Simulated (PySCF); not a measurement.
# One shape, several levels: C3H2O (propiolaldehyde)

We compute a comparison of 6 runs (HF/3-21G, B3LYP/6-31G*, B2PLYP/6-311+G**, BHLYP/6-311+G**, wB97X/6-311+G**, CCSD(T)/6-311+G**) of C3H2O (propiolaldehyde). Input form: a Python script.

The calculation is run with PySCF 2.14.0.

2 further runs of the same task are left out: 2 set aside as unsound or not needed. Runs told in other sessions of the task aren't counted.

## Step 1: The structure to begin with

C3H2O: 6 atoms, total charge 0, spin state singlet. As SMILES, `C#CC=O`. Geometry: relaxed at PBE0-D4/def2-TZVP.

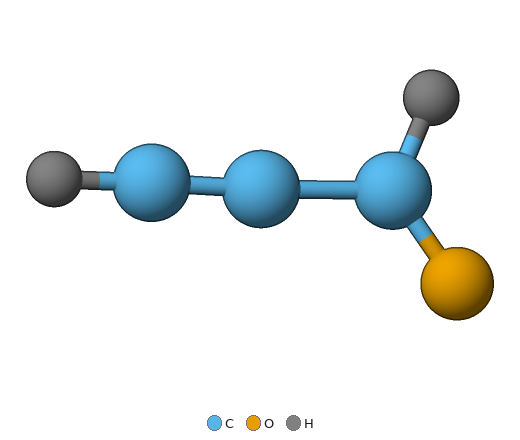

Viewed from a chosen angle; carbon blue, oxygen amber, hydrogen grey.

## Step 2: The energy at HF/3-21G (run 1)

File input.xyz:

```xyz
6

C     -0.362100     1.068300    -1.031800
C     -0.096200     0.205600    -0.238600
C      0.272800    -0.794900     0.734400
O     -0.319100    -1.829900     0.889400
H     -0.613300     1.822400    -1.741500
H      1.160000    -0.535700     1.342000
```

File job.py:

```python
from pyscf import gto, scf

mol = gto.M(
    atom='input.xyz',
    basis='3-21g',
    spin=0,
    max_memory=1860,
    verbose=3,
)

mf = scf.RHF(mol)
mf.conv_tol = 1e-10
mf.kernel()
if not mf.converged:
    mf = mf.newton().run(mf.mo_coeff, mf.mo_occ)

energy = mf.e_tot
print('E = %.10f Eh' % energy)
```

Run with:

```console
$ OMP_NUM_THREADS=1 python job.py
```

The log of the run:

```text
<dir> SyntaxWarning: invalid escape sequence '\W'
  S = {(paw_set(r)[0], bool(re.search(r"spin_orbit\W+true|paw_fr", str((r.get("files") or {}).get("input") or "")) or re.search("(?i)spin.orbit\W+(value\W+)?(true|yes)|value\W+spin-orbit", json.dumps(r.get("inputs"), default=str)))) for r in records}
converged SCF energy = -188.476519047027
E = -188.4765190470 Eh
```

Wall time 0.75 s (1 thread of Arm Neoverse V1, shared host); peak memory 0.097 GiB.

## Step 3: The energy at B3LYP/6-31G(d) (spherical functions) (run 2)

File run.py:

```python
# C#CC=O
from pyscf import gto, dft

mol = gto.M(
    atom='''
C     -0.684270     2.018794    -1.949819
C     -0.181792     0.388528    -0.450889
C      0.515517    -1.502143     1.387815
O     -0.603012    -3.458010     1.680722
H     -1.158969     3.443837    -3.290958
H      2.192082    -1.012326     2.536012
''',
    verbose=4,
    max_memory=1860,
    spin=0,
    unit='bohr',
    basis='6-31g*',
)

ks = dft.RKS(mol)
ks.xc = 'b3lyp'
ks.conv_tol = 1e-10
ks.grids.level = 5
ks.kernel()
if not ks.converged:
    ks = ks.newton().run(ks.mo_coeff, ks.mo_occ)

energy = ks.e_tot
print('E = %.10f Eh' % energy)
```

Run with:

```console
$ OMP_NUM_THREADS=1 python run.py
```

The log of the run:

```text
<dir> SyntaxWarning: invalid escape sequence '\W'
  S = {(paw_set(r)[0], bool(re.search(r"spin_orbit\W+true|paw_fr", str((r.get("files") or {}).get("input") or "")) or re.search("(?i)spin.orbit\W+(value\W+)?(true|yes)|value\W+spin-orbit", json.dumps(r.get("inputs"), default=str)))) for r in records}

PySCF version 2.14.0

[... 76 lines left out ...]
converged SCF energy = -190.641030100603
E = -190.6410301006 Eh
```

Wall time 9.9 s (1 thread of Arm Neoverse V1, shared host); peak memory 0.31 GiB.

Runs 3 to 5 aren't shown in full; the table further down has their settings and results.

## Step 4: The energy at CCSD(T)/6-311+G(d,p) (run 6)

File job.py:

```python
from pyscf import gto, scf, cc

mol = gto.Mole()
mol.atom = '''
C     -0.362100     1.068300    -1.031800
C     -0.096200     0.205600    -0.238600
C      0.272800    -0.794900     0.734400
O     -0.319100    -1.829900     0.889400
H     -0.613300     1.822400    -1.741500
H      1.160000    -0.535700     1.342000
'''
mol.verbose = 4
mol.charge = 0
mol.basis = '6-311+g**'
mol.max_memory = 1860
mol.build()

calc0 = scf.RHF(mol)
calc0.conv_tol = 1e-10
calc0.kernel()
if not calc0.converged:
    calc0 = calc0.newton().run(calc0.mo_coeff, calc0.mo_occ)

mycc = cc.CCSD(calc0, frozen=4)
mycc.kernel()
e_t = mycc.ccsd_t()
energy = mycc.e_tot + e_t
print(f'total energy: {energy:.8f} hartree')
```

Run with:

```console
$ OMP_NUM_THREADS=1 python job.py
```

The log of the run:

```text
<dir> SyntaxWarning: invalid escape sequence '\W'
  S = {(paw_set(r)[0], bool(re.search(r"spin_orbit\W+true|paw_fr", str((r.get("files") or {}).get("input") or "")) or re.search("(?i)spin.orbit\W+(value\W+)?(true|yes)|value\W+spin-orbit", json.dumps(r.get("inputs"), default=str)))) for r in records}

PySCF version 2.14.0

[... 66 lines left out ...]
converged SCF energy = -189.592360785213
[... 12 lines left out ...]
Init t2, MP2 energy = -190.185044322988  E_corr(MP2) -0.592683537774802
[... 12 lines left out ...]
CCSD converged
[... 2 lines left out ...]
total energy: -190.22755921 hartree
```

Run time: 50 s. Hardware: 1 thread of Arm Neoverse V1, shared host; peak memory 0.64 GiB.

## Step 5: The series

```
run                               level  integration grid  frozen core orbitals  energy (Eh)  dipole moment (D) of the reference  HOMO energy (eV)  LUMO energy (eV)  wall time
  1                            HF/3-21G                 –                     –  -188.476519                                3.11            -11.52              2.44     0.75 s
  2  B3LYP/6-31G* (spherical functions)                 5                     –  -190.641030                                2.83             -7.55             -1.95      9.9 s
  3                    B2PLYP/6-311+G**                 5                     4  -190.531652                                3.18             -9.94             -0.77       22 s
  4                     BHLYP/6-311+G**                 5                     –  -190.591235                                3.18             -9.97             -1.12       26 s
  5                     wB97X/6-311+G**                 5                     –  -190.646248                                3.06            -10.79             -0.03       34 s
  6                   CCSD(T)/6-311+G**                 –                     4  -190.227559                                3.36            -11.68              1.60       50 s
```

## Step 6: Summary of results

```
                                          quantity          value
                               run 6: total energy  -190.22756 Eh
       run 6: dipole moment (Hartree–Fock density)         3.36 D
        run 6: HOMO energy (Hartree–Fock orbitals)      -11.68 eV
        run 6: LUMO energy (Hartree–Fock orbitals)        1.60 eV
      run 6: HOMO–LUMO gap (Hartree–Fock orbitals)       13.27 eV
run 6: correlation energy (4 core orbitals frozen)     -635.2 mEh
                             run 6: (T) correction     -28.16 mEh
                              run 6: T1 diagnostic          0.017
```

What this shows: Over runs 1, 2, 3, 4, 5 the dipole moment (its size) runs from 2.83 D (B3LYP/6-31G*) to 3.18 D (BHLYP/6-311+G**). The two ends differ in method and basis. Over runs 1, 2, 3, 4, 5 the HOMO–LUMO gap runs from 5.60 eV (B3LYP/6-31G*) to 13.96 eV (HF/3-21G). Totals of different functionals can't be ranked against each other. All runs together took 2.4 min, the longest 50 s.
